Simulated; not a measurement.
## What a change does: single-point calculation on C2H3FSi

System: C2H3FSi, charge +1, multiplicity 2.
Method of run A: UKS PBE0-D4/def2-SVP.

Text and figures count atoms from 1; the logs count them from 0 in places.

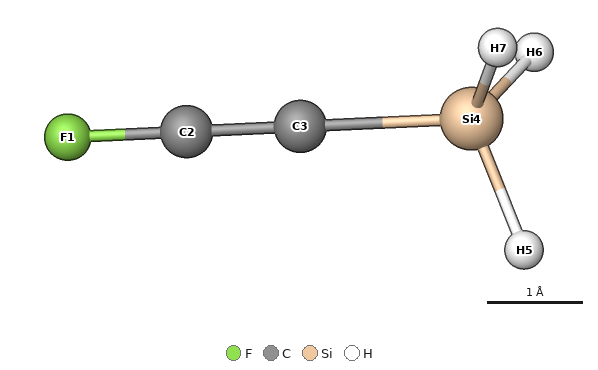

The input geometry (ball-and-stick view, seen at a tilt; atoms are numbered from 1 in the order of the input). Bond lengths as drawn: C–C 1.21 Å, C–F 1.27 Å, C–Si 1.83 Å and H–Si 1.49 Å.

### Input, run A
```yaml
crystal:
  periodic: [false, false, false]
  atoms:
    - { symbol: F, position_ang: [1.818797, -2.301172, 1.310459] }
    - { symbol: C, position_ang: [1.101403, -1.392618, 0.793408] }
    - { symbol: C, position_ang: [0.414701, -0.522938, 0.29849] }
    - { symbol: Si, position_ang: [-0.620741, 0.785251, -0.447229] }
    - { symbol: H, position_ang: [-1.552579, 0.179744, -1.442451] }
    - { symbol: H, position_ang: [-1.41159, 1.466718, 0.618403] }
    - { symbol: H, position_ang: [0.250009, 1.785015, -1.131089] }
magnetization:
  spin_polarized: true
  initial_magnetization: 1
total_charge: 1
basis:
  gaussian: { orbitals: def2-SVP }
hamiltonian:
  xc: pbe0
  dispersion: d4
output:
  forces: true
```

Launched with:
```bash
dft run input.yaml --threads 1 --pin off --max-ram 2560MiB --backend cpu --events-out ev --progress --plain --runs-dir out
```

Hardware: 1 thread of Arm Neoverse V1, 24 GiB of memory available, shared host.

### Output (run A)
```
Engine: dft, aarch64-unknown-linux-gnu
Functional definition: PBE0
  parameter a = 0.25
  parameter kappa = 0.804
  parameter beta = 0.06672455060314922
  exchange = (1 - a)*pbe_x(kappa = kappa, mu = beta*pi^2/3) + a*exact_x
  correlation = pbe_c(beta = beta)
741 factors; integrals over basis functions are off by at most 1.2e-3 eV
mean field evaluation 1: about -12680.6790 eV, gradient 3.8e1 eV
mean field evaluation 2: about -12670.8893 eV, gradient 5.7e1 eV
mean field evaluation 4: about -12688.8668 eV, gradient 8.2e0 eV
mean field evaluation 8: about -12689.3679 eV, gradient 1.0e0 eV
mean field evaluation 16: about -12689.3761 eV, gradient 1.1e-3 eV
mean field evaluation 32: about -12689.3761 eV, gradient 1.7e-5 eV
mean field evaluation 64: about -12689.3762 eV, gradient 2.2e-9 eV
mean field evaluation 96: about -12689.3373 eV, gradient 2.3e0 eV
mean field -12689.37621712 eV, -466.3259748109 hartree, gradient 3.1e-9 eV, S^2 0.754348; 6 other end points of the search recorded, 0 dependent functions left out
the calculation of the forces begins
reference -12689.37623816 eV, -466.3259755841 hartree; 19, 18 occupied and 56, 57 virtual orbitals, 741 factors
Total energy: -12689.45408954 eV, -466.3288365697 hartree
Atom 0 at     1.818797    -2.301172     1.310459 Å, force    -1.566008     1.987916    -1.128301 eV/Å
Atom 1 at     1.101403    -1.392618     0.793408 Å, force     3.649556    -4.624487     2.630042 eV/Å
Atom 2 at     0.414701    -0.522938     0.298490 Å, force    -1.946733     2.231093    -1.441173 eV/Å
Atom 3 at    -0.620741     0.785251    -0.447229 Å, force    -0.162453     1.497220     0.096103 eV/Å
Atom 4 at    -1.552579     0.179744    -1.442451 Å, force    -0.115959    -0.483588    -0.192662 eV/Å
Atom 5 at    -1.411590     1.466718     0.618403 Å, force    -0.050394    -0.326682     0.145333 eV/Å
Atom 6 at     0.250009     1.785015    -1.131089 Å, force     0.191992    -0.281472    -0.109341 eV/Å
Dipole moment:    -0.132749     0.082120    -0.109771 e Å
```

The input of run B differs as follows (lines with − go, lines with + come):
```diff
-    - { symbol: F, position_ang: [1.818797, -2.301172, 1.310459] }
-    - { symbol: C, position_ang: [1.101403, -1.392618, 0.793408] }
-    - { symbol: C, position_ang: [0.414701, -0.522938, 0.29849] }
-    - { symbol: Si, position_ang: [-0.620741, 0.785251, -0.447229] }
-    - { symbol: H, position_ang: [-1.552579, 0.179744, -1.442451] }
-    - { symbol: H, position_ang: [-1.41159, 1.466718, 0.618403] }
-    - { symbol: H, position_ang: [0.250009, 1.785015, -1.131089] }
+    - { symbol: F, position_ang: [1.818784, -2.301166, 1.310485] }
+    - { symbol: C, position_ang: [1.101358, -1.392596, 0.79351] }
+    - { symbol: C, position_ang: [0.415265, -0.523201, 0.297248] }
+    - { symbol: Si, position_ang: [-0.61796, 0.783964, -0.453341] }
+    - { symbol: H, position_ang: [-1.640877, 0.134392, -1.333962] }
+    - { symbol: H, position_ang: [-1.444303, 1.497409, 0.570769] }
+    - { symbol: H, position_ang: [0.287601, 1.838301, -1.008543] }
```

How does run B compare with run A?

With the same method and basis, run B lies 0.10 kcal/mol lower. The largest force goes from 6.452 to 6.097 eV/Å. On the same kind of shared host run B took about 0.21 times as long.

### Output (run B)
```
Engine: dft, aarch64-unknown-linux-gnu
Functional definition: PBE0
  parameter a = 0.25
  parameter kappa = 0.804
  parameter beta = 0.06672455060314922
  exchange = (1 - a)*pbe_x(kappa = kappa, mu = beta*pi^2/3) + a*exact_x
  correlation = pbe_c(beta = beta)
741 factors; integrals over basis functions are off by at most 1.2e-3 eV
mean field evaluation 1: about -12680.8162 eV, gradient 3.9e1 eV
mean field evaluation 2: about -12668.9901 eV, gradient 5.9e1 eV
mean field evaluation 4: about -12688.3521 eV, gradient 1.2e1 eV
mean field evaluation 8: about -12689.2431 eV, gradient 1.0e0 eV
mean field evaluation 16: about -12689.3804 eV, gradient 6.2e-3 eV
mean field evaluation 32: about -12689.3805 eV, gradient 6.7e-5 eV
mean field -12689.38047597 eV, -466.3261313208 hartree, gradient 4.3e-6 eV, S^2 0.755700; 2 other end points of the search recorded, 0 dependent functions left out
the calculation of the forces begins
reference -12689.38049708 eV, -466.3261320966 hartree; 19, 18 occupied and 56, 57 virtual orbitals, 741 factors
Total energy: -12689.45836038 eV, -466.3289935201 hartree
Atom 0 at     1.818784    -2.301166     1.310485 Å, force    -1.518377     1.924771    -1.087875 eV/Å
Atom 1 at     1.101358    -1.392596     0.793510 Å, force     3.456641    -4.376041     2.464322 eV/Å
Atom 2 at     0.415265    -0.523201     0.297248 Å, force    -1.927734     2.341348    -1.079084 eV/Å
Atom 3 at    -0.617960     0.783964    -0.453341 Å, force    -0.119190     0.419703    -0.916709 eV/Å
Atom 4 at    -1.640877     0.134392    -1.333962 Å, force     0.200116    -0.065128    -0.002329 eV/Å
Atom 5 at    -1.444303     1.497409     0.570769 Å, force    -0.090691    -0.031522     0.646886 eV/Å
Atom 6 at     0.287601     1.838301    -1.008543 Å, force    -0.000764    -0.213132    -0.025210 eV/Å
Dipole moment:    -0.179260     0.208094    -0.079413 e Å
```

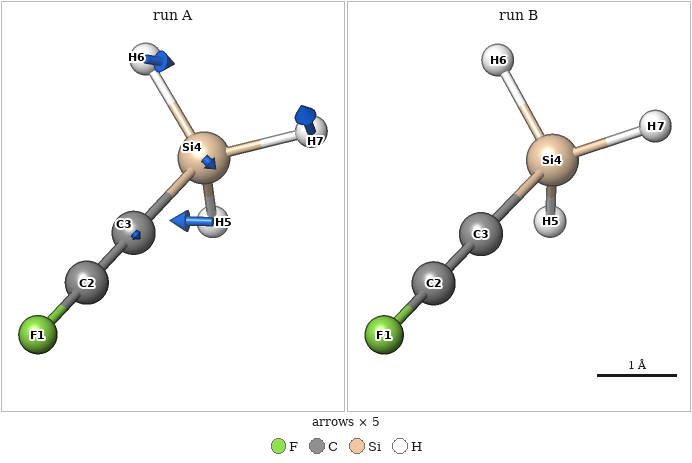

The two input geometries at one scale (ball-and-stick view, seen at a tilt). The blue arrows on the first give the shifts of the atoms after the best rigid fit, magnified 5 times. The largest moves after the best rigid fit, 0.12 Å, are those of H5 and H7. By element the largest moves are H 0.12 Å, Si 0.04 Å, C 0.02 Å. F stays in place. Among the contacts that change: Si4–H5 1.492 → 1.498 Å.

### The two runs side by side

| quantity | run A | run B |
| --- | --- | --- |
| outcome | converged | converged |
| total energy (hartree) | −466.328837 | −466.328994 |
| ⟨S²⟩ | 0.754 | 0.756 |
| largest force (eV/Å) | 6.452 | 6.097 |
| basis functions | 75 | 75 |
| wall time (shared host) | 39 s | 8.2 s |
